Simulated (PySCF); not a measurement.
## Run report: NO (charge +2), geometry relaxation

System: NO (nitrosyl), charge +2, multiplicity 2.
Method: PBE0/def2-TZVP, UKS (PySCF 2.14.0).

The atoms were displaced at random from an optimised geometry. The geometry is that of the parent species in another charge or spin state.

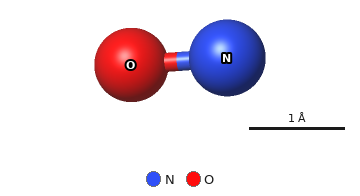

*The structure as given in the input (ball-and-stick view, seen at a tilt).*

Bond lengths as drawn: N–O 1.04 Å.

Input file (job.py)
```python
from pyscf import gto, dft, symm
from pyscf.hessian import thermo
from pyscf.geomopt.geometric_solver import kernel as optimise

system = gto.M(
    atom='''
N   -0.020206   0.015237  -0.001041
O   -0.011422   0.002830   1.037744
''',
    charge=2,
    verbose=3,
    spin=1,
    max_memory=1860,
    basis='def2-tzvp',
)

mf = dft.UKS(system)
mf.xc = 'pbe0'
mf.conv_tol = 1e-10
mf.grids.level = 4
mf = mf.newton()
converged, mol_eq = optimise(mf, maxsteps=80)
print('converged:', converged)
print(mol_eq.tostring())

mf.reset(mol_eq)
system = mol_eq
mf.kernel()
e_final = mf.e_tot
print('E(%s) = %.9f' % ('PBE0', e_final))
hess = mf.Hessian().kernel()
modes = thermo.harmonic_analysis(system, hess)
thermo.dump_normal_mode(system, modes)
symm.geom.TOLERANCE = 1e-3  # for the symmetry number
th = thermo.thermo(mf, modes['freq_au'], 298.15, 101325)
thermo.dump_thermo(system, th)
```

Hardware: 1 thread of Intel Xeon @ 2.50GHz (Skylake/Cascade Lake), 16 GiB of memory available, shared host.

Run as:
```bash
OMP_NUM_THREADS=1 python job.py
```

Log
```
#|     Arguments passed to driver run_optimizer():      |#
customengine              <pyscf.geomopt.geometric_solver.PySCFEngine object>
maxiter                   80
----------------------------------------------------------
Custom engine selected.
Bonds will be generated from interatomic distances less than 1.20 times sum of covalent radii
6 internal coordinates being used (instead of 6 Cartesians)
Internal coordinate system (atoms numbered from 1):
Distance 1-2
Translation-X 1-2
Translation-Y 1-2
Translation-Z 1-2
Rotation-A 1-2
Rotation-B 1-2
Rotation-C 1-2
<class 'geometric.internal.Distance'> : 1
<class 'geometric.internal.TranslationX'> : 1
<class 'geometric.internal.TranslationY'> : 1
<class 'geometric.internal.TranslationZ'> : 1
<class 'geometric.internal.RotationA'> : 1
<class 'geometric.internal.RotationB'> : 1
<class 'geometric.internal.RotationC'> : 1
> ===== Optimization Info: ====
> Job type: Energy minimization
> Maximum number of optimization cycles: 80
> Initial / maximum trust radius (Angstrom): 0.100 / 0.300
> Convergence Criteria:
> Will converge when all 5 criteria are reached:
>  |Delta-E| < 1.00e-06
>  RMS-Grad  < 3.00e-04
>  Max-Grad  < 4.50e-04
>  RMS-Disp  < 1.20e-03
>  Max-Disp  < 1.80e-03
> === End Optimization Info ===

Geometry optimization cycle 1
Cartesian coordinates (Angstrom)
 Atom        New coordinates             dX        dY        dZ
   N  -0.020206   0.015237  -0.001041    0.000000  0.000000  0.000000
   O  -0.011422   0.002830   1.037744    0.000000  0.000000  0.000000

WARN: Mole.unit (angstrom) is changed to Bohr

WARN: HOMO -0.474516361089364 >= LUMO -0.474516361089364

converged SCF energy = -128.372900162221  <S^2> = 0.77865744  2S+1 = 2.028455
--------------- SecondOrderUKS_Scanner gradients ---------------
         x                y                z
0 N     0.0008011402    -0.0011315803     0.0947643147
1 O    -0.0008015584     0.0011321662    -0.0947642997
----------------------------------------------
cycle 1: E = -128.372900162  dE = -128.373  norm(grad) = 0.134031
Step    0 : Gradient = 9.477e-02/9.477e-02 (rms/max) Energy = -128.3729001622
Hessian Eigenvalues: 5.00000e-02 5.00000e-02 5.00000e-02 ... 5.00000e-02 5.00000e-02 2.55991e+00

Geometry optimization cycle 2
Cartesian coordinates (Angstrom)
 Atom        New coordinates             dX        dY        dZ
   N  -0.020285   0.015349  -0.010836   -0.000079  0.000112 -0.009795
   O  -0.011334   0.002706   1.047539    0.000088 -0.000124  0.009795
converged SCF energy = -128.375145073144  <S^2> = 0.78264924  2S+1 = 2.032387
--------------- SecondOrderUKS_Scanner gradients ---------------
         x                y                z
0 N     0.0002387784    -0.0003372752     0.0282564980
1 O    -0.0002392246     0.0003378985    -0.0282573813
----------------------------------------------
cycle 2: E = -128.375145073  dE = -0.00224491  norm(grad) = 0.0399656
Step    1 : Displace = 9.796e-03/9.796e-03 (rms/max) Trust = 1.000e-01 (=) Grad = 2.826e-02/2.826e-02 (rms/max) E (change) = -128.3751450731 (-2.245e-03) Quality = 1.280
Hessian Eigenvalues: 5.00000e-02 5.00000e-02 5.00000e-02 ... 5.00000e-02 5.00000e-02 1.79660e+00

Geometry optimization cycle 3
Cartesian coordinates (Angstrom)
 Atom        New coordinates             dX        dY        dZ
   N  -0.020315   0.015391  -0.014984   -0.000030  0.000042 -0.004148
   O  -0.011291   0.002645   1.051713    0.000043 -0.000061  0.004175
converged SCF energy = -128.375389304891  <S^2> = 0.78462124  2S+1 = 2.0343267
--------------- SecondOrderUKS_Scanner gradients ---------------
         x                y                z
0 N     0.0000259252    -0.0000366253     0.0030843637
1 O    -0.0000263556     0.0000372250    -0.0030852181
----------------------------------------------
cycle 3: E = -128.375389305  dE = -0.000244232  norm(grad) = 0.00436302
Step    2 : Displace = 4.162e-03/4.162e-03 (rms/max) Trust = 1.414e-01 (+) Grad = 3.085e-03/3.086e-03 (rms/max) E (change) = -128.3753893049 (-2.442e-04) Quality = 1.099
Hessian Eigenvalues: 5.00000e-02 5.00000e-02 5.00000e-02 ... 5.00000e-02 5.00000e-02 1.60046e+00

Geometry optimization cycle 4
Cartesian coordinates (Angstrom)
 Atom        New coordinates             dX        dY        dZ
   N  -0.020315   0.015391  -0.015483   -0.000000  0.000001 -0.000499
   O  -0.011280   0.002630   1.052234    0.000011 -0.000015  0.000521
converged SCF energy = -128.375392389266  <S^2> = 0.78487309  2S+1 = 2.0345742
--------------- SecondOrderUKS_Scanner gradients ---------------
         x                y                z
0 N     0.0000008373    -0.0000011885     0.0001185194
1 O    -0.0000012654     0.0000017848    -0.0001193453
----------------------------------------------
cycle 4: E = -128.375392389  dE = -3.08438e-06  norm(grad) = 0.000168217
Step    3 : Displace = 5.100e-04/5.100e-04 (rms/max) Trust = 2.000e-01 (+) Grad = 1.189e-04/1.194e-04 (rms/max) E (change) = -128.3753923893 (-3.084e-06) Quality = 1.037
Hessian Eigenvalues: 4.99995e-02 5.00000e-02 5.00000e-02 ... 5.00000e-02 5.00000e-02 1.53877e+00

Geometry optimization cycle 5
Cartesian coordinates (Angstrom)
 Atom        New coordinates             dX        dY        dZ
   N  -0.020311   0.015387  -0.015495    0.000003 -0.000005 -0.000011
   O  -0.011274   0.002621   1.052263    0.000006 -0.000009  0.000030
converged SCF energy = -128.375392393915  <S^2> = 0.78488531  2S+1 = 2.0345863
--------------- SecondOrderUKS_Scanner gradients ---------------
         x                y                z
0 N    -0.0000001409     0.0000001924     0.0000001428
1 O    -0.0000002872     0.0000004038    -0.0000009673
----------------------------------------------
cycle 5: E = -128.375392394  dE = -4.64922e-09  norm(grad) = 1.12187e-06
```

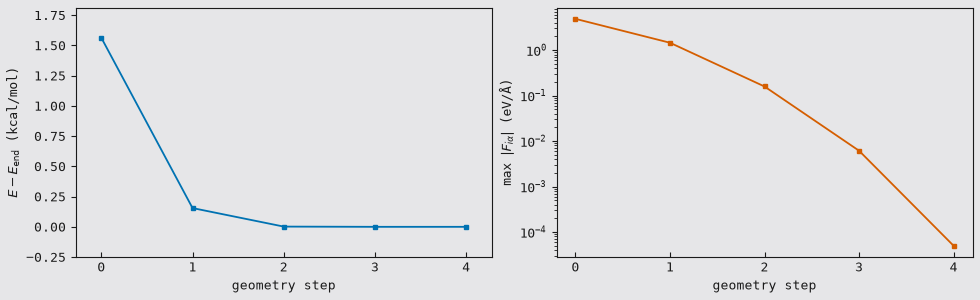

*Progress of the relaxation, step by step (steps are counted from 0).*

After 4 geometry steps the energy has fallen by 1.56 kcal/mol. Largest force component: 4.9 eV/Å at the start, under 0.0001 eV/Å at the end. The largest moves after the best rigid fit, 0.014 Å, are those of N1 and O2. Largest moves by element: N 0.014 Å, O 0.014 Å. Distances before and after: N1–O2 1.039 → 1.068 Å. (Atoms are counted from 1 in the order of the input.)

```
Step    4 : Displace = 2.046e-05/2.046e-05 (rms/max) Trust = 2.828e-01 (+) Grad = 7.933e-07/1.087e-06 (rms/max) E (change) = -128.3753923939 (-4.649e-09) Quality = 1.008
Hessian Eigenvalues: 4.99995e-02 5.00000e-02 5.00000e-02 ... 5.00000e-02 5.00000e-02 1.53877e+00
Converged! =D

converged: True
N          -0.02031139        0.01538650       -0.01549452
O          -0.01127409        0.00262115        1.05226343

WARN: HOMO -0.468332930631483 >= LUMO -0.468332930631483

converged SCF energy = -128.375392393917  <S^2> = 0.78488688  2S+1 = 2.0345878
E(PBE0) = -128.375392394
Mode                                 0
Irrep
Freq [cm^-1]                     2328.0224
Reduced mass [au]                  14.8713
Force const [Dyne/A]               47.4870
Char temp [K]                    3349.5060
Normal mode                   x     y     z
       0   N                 0.00 -0.00  0.20
       1   O                -0.00  0.00 -0.17
temperature 298.1500 [K]
pressure 101325.00 [Pa]
Rotational constants [GHz] inf 59.34014 59.34014
Symmetry number 1
Zero-point energy (ZPE) 0.00530 [Eh]   13924.666 [J/mol]
                           tot       elec      trans        rot        vib
Entropy [J/mol/K]       203.917      5.763    151.167     46.985      0.001
Cv [J/mol/K]             20.800      0.000     12.472      8.314      0.014
Cp [J/mol/K]             29.114      0.000     20.786      8.314      0.014
Internal energy [J/mol]                      3718.434   2478.956  13925.034
Internal energy [Eh]   -128.36773  -128.37539
Enthalpy [J/mol]                             6197.391   2478.956  13925.034
Enthalpy [Eh]          -128.36678
Gibbs free energy [J/mol]                  -38873.049 -11529.681  13924.634
Gibbs free energy [Eh] -128.38994
```

Trajectory as extended XYZ (Å, eV, eV/Å), 5 frames, from step=0 to step=4
```
2
Properties=species:S:1:pos:R:3:forces:R:3 step=0 energy=-3493.20457
N    -0.0202    0.0152   -0.0010   -0.0412   0.0582  -4.8730
O    -0.0114    0.0028    1.0377    0.0412  -0.0582   4.8730
2
Properties=species:S:1:pos:R:3:forces:R:3 step=1 energy=-3493.26566
N    -0.0203    0.0153   -0.0108   -0.0123   0.0173  -1.4530
O    -0.0113    0.0027    1.0475    0.0123  -0.0174   1.4531
2
Properties=species:S:1:pos:R:3:forces:R:3 step=2 energy=-3493.27230
N    -0.0203    0.0154   -0.0150   -0.0013   0.0019  -0.1586
O    -0.0113    0.0026    1.0517    0.0014  -0.0019   0.1586
2
Properties=species:S:1:pos:R:3:forces:R:3 step=3 energy=-3493.27239
N    -0.0203    0.0154   -0.0155    0.0000   0.0001  -0.0061
O    -0.0113    0.0026    1.0522    0.0001  -0.0001   0.0061
2
Properties=species:S:1:pos:R:3:forces:R:3 step=4 energy=-3493.27239
N    -0.0203    0.0154   -0.0155    0.0000   0.0000   0.0000
O    -0.0113    0.0026    1.0523    0.0000   0.0000   0.0001
```

Results in brief

```tsv
quantity	value
outcome	converged
total energy	−128.375392 hartree
basis functions	62
⟨S²⟩	0.785
zero-point energy	0.005304 hartree
wavenumbers, lowest and highest	2328 cm⁻¹
wall time	95 s
peak memory	0.91 GiB
```

Remarks

The record of the run, not the program, notes: dipole of an ion depends on the origin.
